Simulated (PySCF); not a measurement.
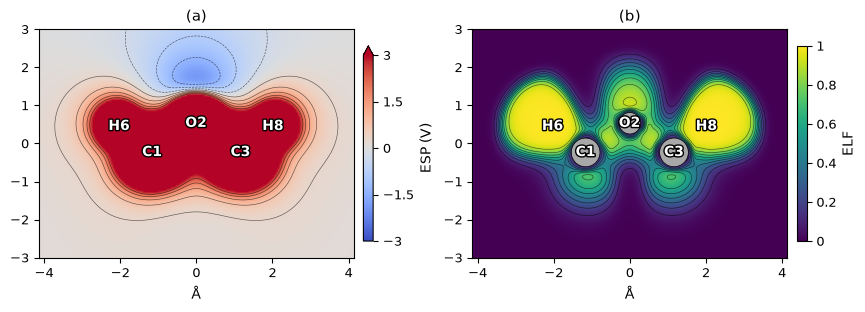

The picture shows: C2H6O (dimethyl ether). (a) electrostatic potential; (b) electron localisation function on the plane of atoms O2, C1 and H6. Grey discs cover the atomic cores in the ELF map.

Geometry: PBE0-D3(BJ)/def2-SVP.

Theory: DFT single point, gas phase, functional PBE0 (PySCF 2.14.0, density-fitted response routines).

```xyz
9

C     1.1624    0.0469   -0.0207
O    -0.0118    0.2562   -0.7356
C    -1.1584   -0.0104    0.0046
H     1.2655   -1.0051    0.3159
H     1.2266    0.6946    0.8776
H     2.0092    0.2842   -0.6803
H    -1.2016   -1.0661    0.3428
H    -2.0310    0.1845   -0.6348
H    -1.2339    0.6331    0.9051
```

### What does the map show?

The section cuts through C, O and H sites. C–O (1.39 Å): the ELF peaks at about 0.90 between the atoms, as expected for a polar covalent bond. C–H (1.10 Å): the ELF climbs to about 1 towards the hydrogen, as it does in any bond to H: an ordinary covalent bond to hydrogen. The ELF also peaks beside O2, away from the bonds: lone-pair regions. Outside the dense part of the molecule the potential is most negative (−1.9 V) near O2.

Cost: the PySCF run behind this (9 atoms in its input) took 5.9 s of wall time on one thread of Arm Neoverse N1, with a peak memory of 0.52 GiB. The host was shared with other jobs, which can slow a run.
